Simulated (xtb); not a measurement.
Run report: C₂H₉BrGaN, frequency calculation (part 1 of 2)

- system: C₂H₉BrGaN
- method: GFN2-xTB (xtb 6.7.1)

The geometry was optimised with GFN2-xTB.

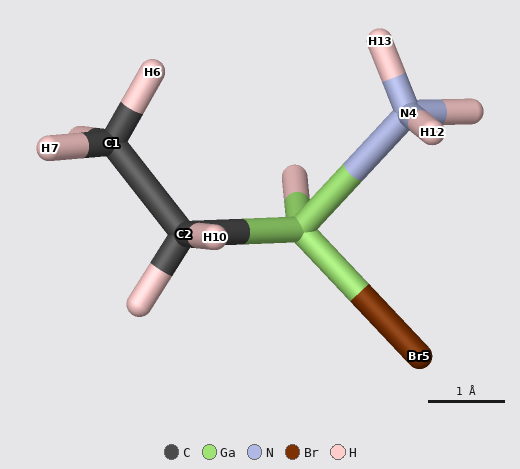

Fig. 1: The structure as given in the input (stick view, seen at a tilt; atoms are numbered from 1 in the order of the input). Sticks mark near contacts. Bond lengths as drawn: Br–Ga 2.30 Å, C–C 1.53 Å, C–Ga 2.04 Å, C–H 1.09 to 1.10 Å, Ga–H 1.57 Å, Ga–N 2.27 Å and H–N 1.02 Å.

Input (geom.xyz)
```
14
start
C     -1.40637     1.03544     1.01447
C     -0.58180     1.20363    -0.26614
Ga     1.20939     0.24156    -0.17367
N      0.68712    -1.94049    -0.49259
Br     2.61007     0.30624    -1.99557
H     -1.63763    -0.01568     1.19609
H     -2.34704     1.58377     0.95081
H     -0.85361     1.40784     1.87793
H     -0.43734     2.27551    -0.46034
H     -1.15208     0.82565    -1.12780
H      2.01600    -0.02372     1.14294
H      0.21624    -2.09335    -1.38481
H      0.11214    -2.34510     0.24324
H      1.56489    -2.46128    -0.52455
```

File xcontrol
```
$hess
   step=0.005
$end
```

Machine: 1 thread of Intel Xeon @ 2.70GHz, 189 GiB of memory available, shared host.

Launch command:
```bash
xtb geom.xyz --gfn 2 -I xcontrol --hess -P 1 | tee xtb.out
```

Output
```
* xtb version 6.7.1
   ID    Z sym.   atoms
    1    6 C      1, 2
    2   31 Ga     3
    3    7 N      4
    4   35 Br     5
    5    1 H      6-14

           -------------------------------------------------
          |                Calculation Setup                |
           -------------------------------------------------

          program call               : xtb geom.xyz --gfn 2 -I xcontrol --hess -P 1
          coordinate file            : geom.xyz
          omp threads                :                     1

           -------------------------------------------------
          |                 G F N 2 - x T B                 |
           -------------------------------------------------

      * Hamiltonian:
        H0-scaling (s, p, d)           1.850000    2.230000    2.230000
        zeta-weighting                 0.500000
      * Dispersion:
        s8                             2.700000
        a1                             0.520000
        a2                             5.000000
        s9                             5.000000
      * Repulsion:
        kExp                           1.500000    1.000000
        rExp                           1.000000
      * Coulomb:
        alpha                          2.000000
        third order                    shell-resolved
        anisotropic                    true
        a3                             3.000000
        a5                             4.000000
        cn-shift                       1.200000
        cn-exp                         4.000000
        max-rad                        5.000000

          ...................................................
          :                      SETUP                      :
          :.................................................:
          :  # basis functions                  41          :
          :  # atomic orbitals                  39          :
          :  # shells                           21          :
          :  # electrons                        32          :
          :  max. iterations                   250          :
          :  Hamiltonian                  GFN2-xTB          :
          :  restarted?                      false          :
          :  GBSA solvation                  false          :
          :  PC potential                    false          :
          :  electronic temp.          300.0000000     K    :
          :  accuracy                    1.0000000          :
          :  -> integral cutoff          0.2500000E+02      :
          :  -> integral neglect         0.1000000E-07      :
          :  -> SCF convergence          0.1000000E-05 Eh   :
          :  -> wf. convergence          0.1000000E-03 e    :
          :  Broyden damping             0.4000000          :
          :  net charge                          0          :
          :  unpaired electrons                  0          :
          ...................................................

 iter      E             dE          RMSdq      gap      omega  full diag
   1    -17.1866115 -0.171866E+02  0.526E+00    6.02       0.0  T
   2    -17.2811680 -0.945565E-01  0.623E+00    6.03       1.0  T
   3    -17.2828205 -0.165256E-02  0.550E+00    6.01       1.0  T
   4    -17.2872375 -0.441698E-02  0.862E-01    5.88       1.0  T
   5    -17.2877979 -0.560343E-03  0.645E-01    5.89       1.0  T
   6    -17.2882770 -0.479138E-03  0.474E-01    5.89       1.0  T
   7    -17.2884393 -0.162283E-03  0.339E-01    5.89       1.0  T
   8    -17.2885762 -0.136957E-03  0.143E-01    5.89       1.0  T
   9    -17.2886058 -0.295951E-04  0.640E-02    5.87       1.0  T
  10    -17.2886113 -0.543965E-05  0.169E-02    5.87       1.6  T
  11    -17.2886114 -0.786185E-07  0.612E-03    5.87       4.4  T
  12    -17.2886115 -0.970848E-07  0.333E-03    5.87       8.0  T
  13    -17.2886115 -0.174708E-07  0.163E-03    5.87      16.4  T
  14    -17.2886115 -0.437323E-08  0.772E-04    5.87      34.6  T
  15    -17.2886115 -0.504322E-09  0.186E-04    5.87     143.4  T

   *** convergence criteria satisfied after 15 iterations ***

         #    Occupation            Energy/Eh            Energy/eV
      -------------------------------------------------------------
         1        2.0000           -0.8223535             -22.3774
       ...           ...                  ...                  ...
        10        2.0000           -0.4778379             -13.0026
        11        2.0000           -0.4631083             -12.6018
        12        2.0000           -0.4444101             -12.0930
        13        2.0000           -0.4185878             -11.3904
        14        2.0000           -0.4114414             -11.1959
        15        2.0000           -0.4094967             -11.1430
        16        2.0000           -0.3885191             -10.5721 (HOMO)
        17                         -0.1727110              -4.6997 (LUMO)
        18                         -0.1125580              -3.0629
        19                         -0.0418747              -1.1395
        20                         -0.0188608              -0.5132
        21                          0.0035622               0.0969
       ...                                ...                  ...
        39                          2.4947852              67.8866
      -------------------------------------------------------------
                  HL-Gap            0.2158081 Eh            5.8724 eV
             Fermi-level           -0.2806151 Eh           -7.6359 eV

 SCC (total)                   0 d,  0 h,  0 min,  0.017 sec
 SCC setup                      ...        0 min,  0.000 sec (  0.863%)
 Dispersion                     ...        0 min,  0.000 sec (  0.536%)
 classical contributions        ...        0 min,  0.000 sec (  0.208%)
 integral evaluation            ...        0 min,  0.002 sec ( 14.062%)
 iterations                     ...        0 min,  0.009 sec ( 53.884%)
 molecular gradient             ...        0 min,  0.005 sec ( 29.518%)
 printout                       ...        0 min,  0.000 sec (  0.847%)

         :::::::::::::::::::::::::::::::::::::::::::::::::::::
         ::                     SUMMARY                     ::
         :::::::::::::::::::::::::::::::::::::::::::::::::::::
         :: total energy             -17.128067807891 Eh    ::
         :: gradient norm              0.000044664270 Eh/a0 ::
         :: HOMO-LUMO gap              5.872437144250 eV    ::
         ::.................................................::
         :: SCC energy               -17.288575800007 Eh    ::
         :: -> isotropic ES            0.031936781819 Eh    ::
         :: -> anisotropic ES          0.001985948666 Eh    ::
         :: -> anisotropic XC         -0.011874261673 Eh    ::
         :: -> dispersion             -0.008756526547 Eh    ::
         :: repulsion energy           0.160507992116 Eh    ::
         :: add. restraining           0.000000000000 Eh    ::
         :: total charge               0.000000000000 e     ::
         :::::::::::::::::::::::::::::::::::::::::::::::::::::

           -------------------------------------------------
          |                Numerical Hessian                |
           -------------------------------------------------
step length          :   0.00500
SCC accuracy         :   0.30000
Hessian scale factor :   1.00000
frozen atoms in %    :   0.00000    0
RMS gradient         :   0.00004
estimated CPU  time      0.02 min

writing file <hessian>.

 projected vibrational frequencies (cm⁻¹)
eigval :       -0.00    -0.00     0.00     0.00     0.00     0.00
eigval :       29.92    59.17    72.19    88.94    99.50   185.89
eigval :      192.84   247.70   283.57   359.52   404.93   485.40
eigval :      519.63   560.93   620.45   929.12   987.70  1040.23
eigval :     1221.70  1234.40  1239.41  1413.12  1463.43  1487.20
eigval :     1492.13  1498.80  1504.29  1613.04  2853.65  2883.51
eigval :     2977.22  2986.75  2996.43  3331.43  3342.25  3379.44
           -------------------------------------------------
          |                Property Printout                |
           -------------------------------------------------

    * Orbital Energies and Occupations

         #    Occupation            Energy/Eh            Energy/eV
      -------------------------------------------------------------
         1        2.0000           -0.8223535             -22.3774
       ...           ...                  ...                  ...
         4        2.0000           -0.5894661             -16.0402
         5        2.0000           -0.5867938             -15.9675
         6        2.0000           -0.5755756             -15.6622
         7        2.0000           -0.5508220             -14.9886
         8        2.0000           -0.5037860             -13.7087
         9        2.0000           -0.4933708             -13.4253
        10        2.0000           -0.4778378             -13.0026
        11        2.0000           -0.4631080             -12.6018
        12        2.0000           -0.4444098             -12.0930
        13        2.0000           -0.4185877             -11.3903
        14        2.0000           -0.4114413             -11.1959
        15        2.0000           -0.4094967             -11.1430
        16        2.0000           -0.3885186             -10.5721 (HOMO)
        17                         -0.1727102              -4.6997 (LUMO)
        18                         -0.1125574              -3.0628
        19                         -0.0418742              -1.1395
        20                         -0.0188607              -0.5132
        21                          0.0035623               0.0969
        22                          0.0246972               0.6720
        23                          0.0484503               1.3184
        24                          0.0624182               1.6985
        25                          0.0662109               1.8017
        26                          0.1035497               2.8177
        27                          0.1063311               2.8934
       ...                                ...                  ...
        39                          2.4947858              67.8866
      -------------------------------------------------------------
                  HL-Gap            0.2158084 Eh            5.8724 eV
             Fermi-level           -0.2806144 Eh           -7.6359 eV

     #   Z          covCN         q      C6AA      α(0)
     1   6 C        3.764    -0.082    22.111     6.702
     2   6 C        3.674    -0.092    22.513     6.799
     3  31 Ga       3.216    -0.033   219.661    33.237
     4   7 N        3.207    -0.295    27.574     7.799
     5  35 Br       0.816    -0.185   189.868    22.216
     6   1 H        0.924     0.026     2.646     2.544
     7   1 H        0.924     0.027     2.637     2.539
     8   1 H        0.924     0.039     2.462     2.454
     9   1 H        0.923     0.035     2.514     2.480
    10   1 H        0.923     0.035     2.521     2.483
    11   1 H        0.901    -0.098     5.513     3.674
    12   1 H        0.860     0.209     1.062     1.614
    13   1 H        0.860     0.199     1.113     1.653
    14   1 H        0.860     0.217     1.026     1.586

 Mol. C6AA /au·bohr⁶  :       3148.734531
 Mol. C8AA /au·bohr⁸  :     147389.050679
 Mol. α(0) /au        :         97.779524

Wiberg/Mayer (AO) data.
largest (>0.10) Wiberg bond orders for each atom

 ---------------------------------------------------------------------------
     #   Z sym  total        # sym  WBO       # sym  WBO       # sym  WBO
```
